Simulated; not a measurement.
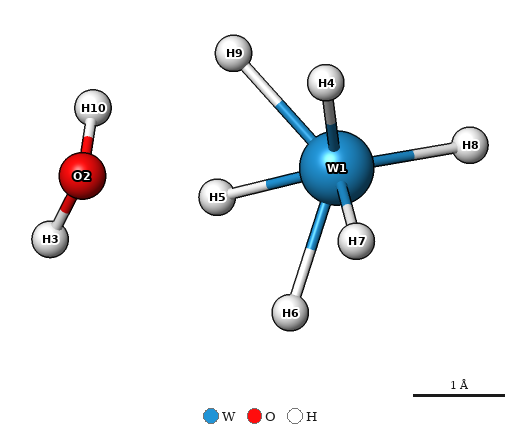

WH₈O, before the relaxation. The picture is a ball-and-stick view, seen from a free direction.

The run was meant to prepare an end point of a later path (reaction) calculation, from a guessed geometry; whether the relaxed structure still is that end point isn't judged here.

All numbers below come from RKS PBE0/def2-mTZVP.

The input:
```yaml
crystal:
  periodic: [false, false, false]
  atoms:
    - { symbol: W, position_ang: [0.170752, 0.143099, -0.530642] }
    - { symbol: O, position_ang: [0.246119, 0.109609, 2.594507] }
    - { symbol: H, position_ang: [-0.648331, 0.450121, 2.721024] }
    - { symbol: H, position_ang: [1.533475, -0.60233, 0.11051] }
    - { symbol: H, position_ang: [-0.647977, 1.378515, 0.275203] }
    - { symbol: H, position_ang: [-1.359456, -0.285933, 0.023963] }
    - { symbol: H, position_ang: [-0.022497, -1.465462, -0.086039] }
    - { symbol: H, position_ang: [0.258102, 0.38666, -2.25006] }
    - { symbol: H, position_ang: [1.170313, 1.170863, 0.406101] }
    - { symbol: H, position_ang: [0.728599, 0.869658, 2.194532] }
basis:
  gaussian: { orbitals: def2-mTZVP }
hamiltonian:
  xc: pbe0
relax:
  f_tol: 0.03
  max_steps: 50
```

Command:
```bash
dft run input.yaml --threads 1 --pin off --max-ram 2048MiB --backend cpu --events-out ev --progress --plain --runs-dir out
```

Question: What does the optimiser find from here?

Answer: O2 moves most after the best rigid fit: 0.50 Å. Largest moves by element: O 0.50 Å, H 0.38 Å, W 0.13 Å. Near-neighbour distances that change, for instance: W1–O2 3.126 → 2.516 Å, W1–H3 3.367 → 2.890 Å, W1–H9 1.713 → 1.692 Å, O2–H10 0.985 → 0.964 Å. New bonds form, among them: W1–O2 (3.13 → 2.52 Å). Among the angles between lasting bonds that change: H6–W1–H9 120.2° → 124.2°, H8–W1–H9 115.3° → 111.9°, H4–W1–H6 119.9° → 122.5°. The energy falls by 6.44 kcal/mol in 6 geometry steps. Largest force component: 0.7 eV/Å at the start, 0.0077 eV/Å at the end.

The structure at the end:

```xyz
10

W     0.1659    0.1707   -0.3989
O     0.1643    0.0077    2.1119
H    -0.6984    0.3653    2.3516
H     1.5824   -0.5090    0.2095
H    -0.6231    1.4877    0.3106
H    -1.3608   -0.2097    0.2155
H     0.0179   -1.4136    0.1471
H     0.1689    0.2665   -2.1546
H     1.2156    1.3006    0.2962
H     0.7963    0.6886    2.3703
```

The end point in the same view:

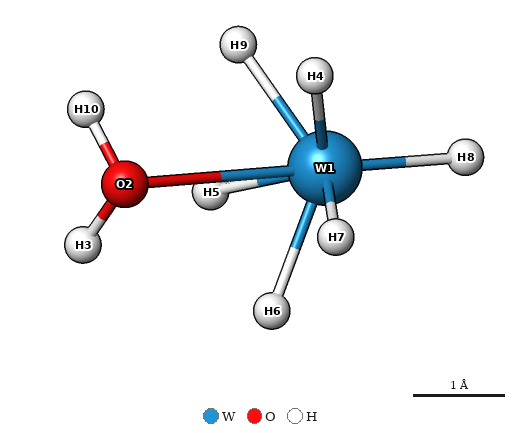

The PBE0/def2-mTZVP relaxation behind this (10 atoms in its input) took 27 s of wall time on one thread of Arm Neoverse V2, with a peak memory of 0.16 GiB. The host was shared, and the program was a development build.
